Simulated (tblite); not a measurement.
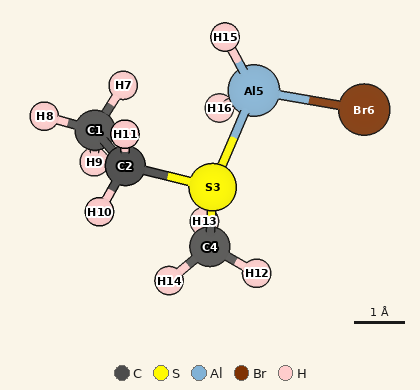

**Figure 1.** The structure (ball-and-stick view, seen at a tilt; atoms are numbered from 1 in the order of the input). Sticks mark near contacts.

# Dissociation calculation, with input and output: C3H10AlBrS

C3H10AlBrS, SMILES CC[S+](C)[AlH2-][Br], computed with GFN2-xTB, R-SCC, ddPCM solvent (tblite 0.8.0).

The geometry comes from this level: GFN2-xTB.

### Output
```
whole molecule: E = -20.02619152 Eh
fragment a: C C S C Al Br H H H H H H H H H   fragment b: H
a(+0, 1) + b(+0, 1): E(a) = -19.425426, E(b) = -0.393483 Eh, snapping energy 544.222 kJ/mol
a(+1, 0) + b(-1, 0): E(a) = -19.114386, E(b) = -0.811680 Eh, snapping energy 262.879 kJ/mol
```

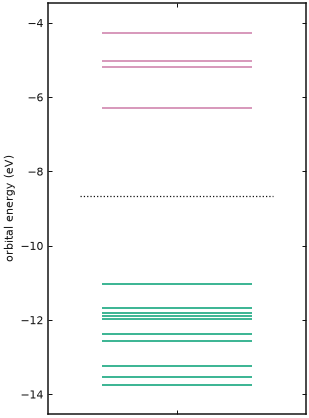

**Figure 2.** Orbital energies near the frontier; the dotted line parts filled from empty levels, and levels within 0.02 eV of each other stand side by side. Highest filled −11.02 eV, lowest empty −6.30 eV, 4.72 eV apart.

This output came from the following input.

### The input (job.py)
```python
# GFN2-xTB bond snapping energies
import json
import numpy as np
from tblite.interface import Calculator
from tblite.interface import symbols_to_numbers

geometry = """
C     -0.333190    -1.693860     0.278600
C      1.016570    -1.044570     0.495200
S      1.039280     0.759200     0.203960
C      0.687690     0.868870    -1.572700
Al    -1.223390     1.419480     1.026950
Br    -1.044140     3.672530     0.977760
H     -1.086010    -1.218260     0.911530
H     -0.273720    -2.748150     0.542770
H     -0.646740    -1.616650    -0.760480
H      1.783960    -1.471440    -0.151960
H      1.335130    -1.144600     1.533030
H      0.995320     1.862390    -1.887130
H     -0.376520     0.734400    -1.764440
H      1.276020     0.118130    -2.090900
H     -1.101050     0.699100     2.393910
H     -2.049190     0.803450    -0.136100
"""
lines = [l.split() for l in geometry.strip().splitlines()]
symbols = [l[0] for l in lines]
numbers = np.array(symbols_to_numbers(symbols))
positions = np.array([l[1:4] for l in lines], float) / 0.5291772

def run(atoms, charge, uhf):
    calculator = Calculator("GFN2-xTB", numbers[atoms], positions[atoms], charge=charge, uhf=uhf)
    calculator.set("verbosity", 0)
    calculator.add("ddX-solvation", 78.4, "pcm")
    return calculator.singlepoint()

result = run(list(range(len(numbers))), 0, 0)
a, b = [0, 1, 2, 3, 4, 5, 6, 7, 8, 9, 10, 11, 12, 13, 14], [15]  # atoms on either side of the bond
channels = [[0, 1, 0, 1], [1, 0, -1, 0]]  # charge and unpaired electrons of a, then of b
print(f"whole molecule: E = {result.get('energy'):.8f} Eh")
print("fragment a:", " ".join(symbols[i] for i in a), "  fragment b:", " ".join(symbols[i] for i in b))
de = []
for qa, na, qb, nb in channels:
    ea, eb = run(a, qa, na).get("energy"), run(b, qb, nb).get("energy")
    de.append(float(ea + eb - result.get("energy")))
    print(f"a({qa:+d}, {na}) + b({qb:+d}, {nb}): E(a) = {ea:.6f}, E(b) = {eb:.6f} Eh, snapping energy {de[-1] * 2625.4996:.3f} kJ/mol")
out = {k: np.asarray(result.get(k)).tolist() for k in ("energy", "gradient", "charges", "dipole", "orbital-energies", "orbital-occupations")}
out.update(symbols=symbols, positions=(positions * 0.529177210903).tolist(), snap=de)
json.dump(out, open("results.json", "w"))
```

Launched with:
```bash
python job.py
```

### Summary

```tsv
quantity	value
outcome	converged
total energy	−20.026192 hartree
basis functions	49
largest force	0.662 eV/Å
HOMO	−11.02 eV
LUMO	−6.30 eV
dipole moment	8.56 D
hardware	1 thread of Intel Xeon @ 2.50GHz (Skylake/Cascade Lake), 189 GiB of memory available, shared host
wall time	17 s
peak memory	0.069 GiB
```
